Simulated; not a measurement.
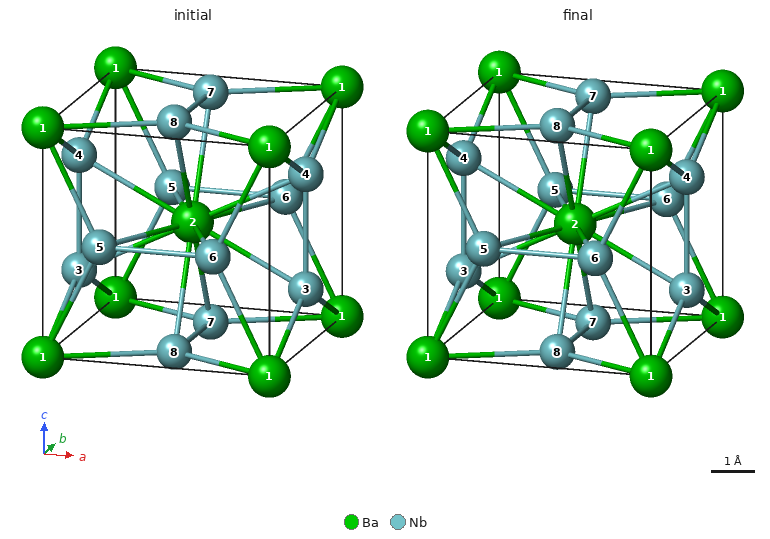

The structure of crystalline BaNb3 (built on the A15_223 type) (coarse preliminary run) before (left) and after (right) a relaxation, at one scale.

The picture is a ball-and-stick view of the cell of the calculation, seen slightly off an axis.

Case: A15 type (Pm-3n, No. 223).

Computed with DFT PBE, scalar-relativistic, plane waves, PAW. (plane-wave cutoff 420 eV; k-point mesh 4 × 4 × 4; occupations gaussian; smearing width 0.1 eV; no spin polarisation; cell and atoms relaxed; force threshold 0.04 eV/Å; at most 70 steps)

Q: Describe what moved and what it gained.

A: The energy falls by 12.9 meV per atom in 2 accepted moves (4 points after the start). All forces vanish by symmetry, so only the cell relaxes. Pressure: −4.09 GPa at the start and 0.05 GPa at the end. The line search rejected the trial step at point 1 of the run. The SCF was repeated once at an unchanged geometry on a basis and grid sized afresh for the cell, which shifted the energy by 0.1 meV per atom at most. No atom moves by more than 0.005 Å relative to the cell. The volume changes by −4.4 %, with a = b = c 5.611 → 5.527 Å (−1.5 %). Near-neighbour distances that change, for instance: Ba1–Nb3 3.137 → 3.090 Å, Nb3–Nb4 2.806 → 2.764 Å. The space group stays Pm-3n (No. 223).

Run time: the PBE cell relaxation behind this (8 atoms in its input) took 30 s (wall time) on one thread of Arm Neoverse V2, with a peak memory of 0.45 GiB. Command: `dft run input.yaml --threads 1 --pin off --max-ram 2560MiB --backend cpu --events-out ev --progress --plain --runs-dir out`. The host was shared, so the time is rough. The program was a development build.
